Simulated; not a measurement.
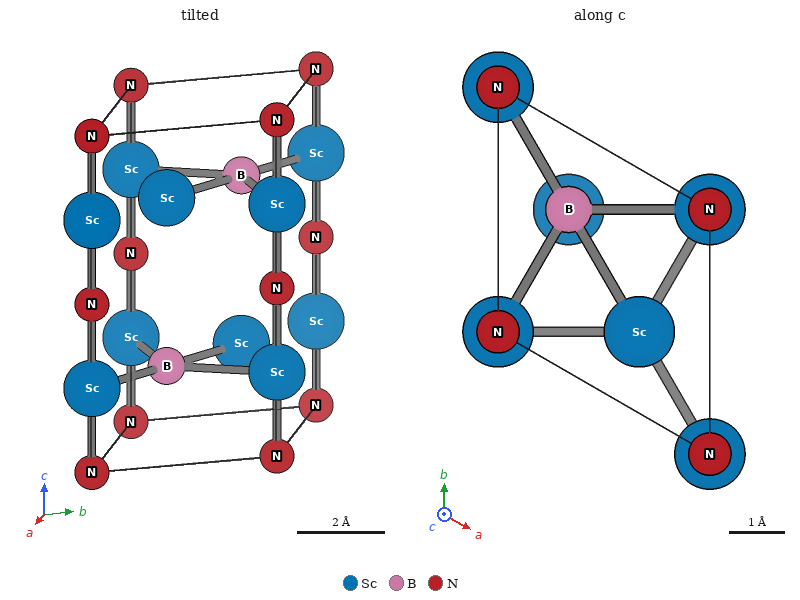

The crystal in a ball-and-stick representation, seen slightly off an axis and along the c axis. Atoms at the boundary of the conventional unit cell (the box) are drawn once for each face, edge or corner they touch. Cell: a = 4.51 Å, b = 4.51 Å, c = 8.06 Å, α = 90.00°, β = 90.00°, γ = 120.00°.

Its origin is a random cell made by a generator, so it need not be a real form of the compound. Earlier steps of the study, as a rule a relaxation of our own, may have changed the cell and positions, so they can lie some per cent off the listed ones. It went into a calculation with the program.

What can be read from this drawing?

It has the composition Sc₂BN. The structure has P6_3/mmc (No. 194) symmetry and a primitive hexagonal lattice. In the cell are 4 Sc, 2 B, 2 N, which makes 2 formula units. B bonds to six Sc at about 2.6 Å. The coordination shell of N holds two Sc in a linear arrangement at about 2.0 Å. The bonds build a three-dimensional framework.

Level of theory: DFT PBE, scalar-relativistic, plane waves, PAW. Settings were a basis cut at 420 eV, k-grid 12×12×6, Gaussian smearing of 0.1 eV, no spin polarisation.

What is the electronic character?

A metal: bands cross the Fermi level.

List the Bader charges.

Sc +1.36 to +1.40 e; B -1.31 e; N -1.44 e.

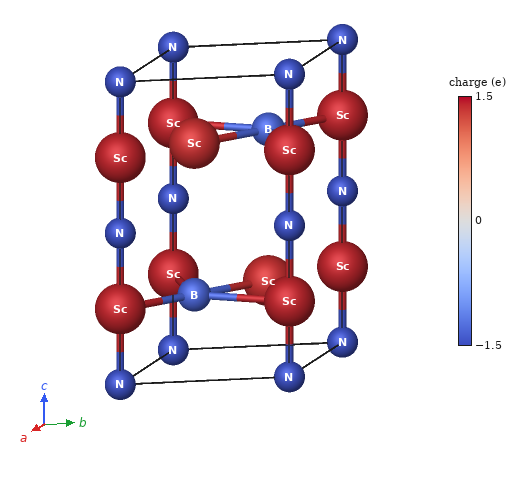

The atoms coloured by those charges. The run's cell of 8 atoms is drawn.

Does this geometry sit at a stationary point of the energy?

Yes. All forces vanish to within 0.01 eV/Å. The pressure is 0.0 GPa, close to zero.

The PBE single point behind this (8 atoms in its input) took 4.8 min (wall time) on one thread of Intel Xeon at 2.5 GHz (Skylake/Cascade Lake), with a peak memory of 0.86 GiB. Launch command: `dft run input.yaml --threads 1 --pin off --max-ram 2560MiB --backend cpu --events-out ev --progress --plain --runs-dir out`. The host was shared, so the time is rough. The program was a development build.
